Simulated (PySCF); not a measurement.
## Electronic structure of C₃H₇FSi in real space

```xyz
12

C     1.9186   -0.6018   -0.1351
Si    0.1607   -0.7093   -0.6561
C    -0.7905    0.8913   -0.5431
C    -1.2123   -0.1269    0.4915
F    -2.5265   -0.5165    0.3199
H     2.5172   -0.1173   -0.8908
H     1.9438    0.1179    0.7565
H     2.4047   -1.5318    0.1096
H    -0.1769   -1.9121   -1.5876
H    -0.2864    1.7945   -0.1550
H    -1.5197    1.2129   -1.2707
H    -0.9145    0.0836    1.4950
```

Geometry: GFN2-xTB, MD frame at 250 fs, 200 K.

Method: PySCF 2.14.0, PBE0/pcSseg-1, SCF density, gas phase, non-relativistic.

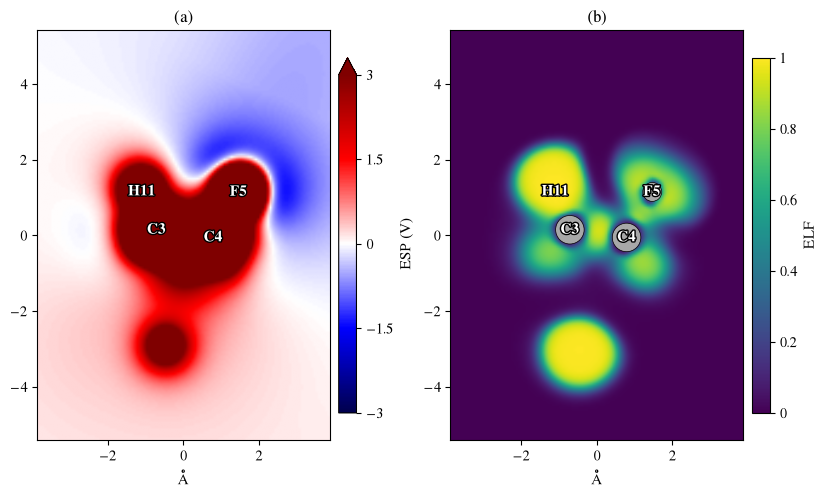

Figure 1. (a) molecular electrostatic potential; (b) ELF on the plane of atoms C4, C3 and H11. Grey discs cover the atomic cores in the ELF map.

Q: Describe what can be read from this map.

A: Atoms in the plane: C, F and H.
C–F (1.38 Å): the ELF peaks at about 0.85 between the atoms, as expected for a polar covalent bond.
C–C (1.51 Å): the ELF peaks at about 0.95 between the atoms: a shared electron pair.
C–H (1.08 Å): the ELF climbs to about 1 towards the hydrogen, as it does in any bond to H (an ordinary covalent bond to hydrogen).
The ELF also peaks beside F5, away from the bonds: lone-pair regions.
In this plane, outside the dense part of the molecule, the potential is most negative (−1.4 V) near F5.

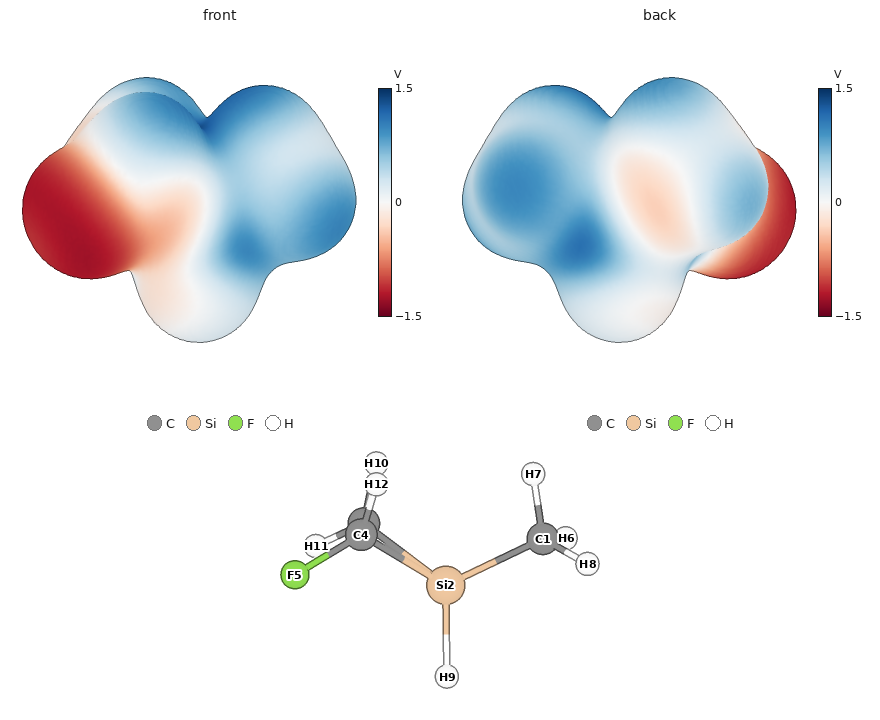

Figure 2. The electrostatic potential painted on the density surface at 0.002 e/bohr³, seen from the front and from behind; the colour scale runs from red (negative) to blue (positive). The bare structure is drawn below in the same view.

Q: Which sites attract a positive test charge, and which a negative one?

A: A positive charge is drawn to the negative regions and a negative charge to the positive ones. The most negative region (about −1.3 V) lies over F5, the most positive (about +1.2 V) over the C, H and Si atoms.

Timing: the PBE0/pcSseg-1 NMR shielding run behind this (12 atoms in its input) took 40 s on one thread (processor not recorded).
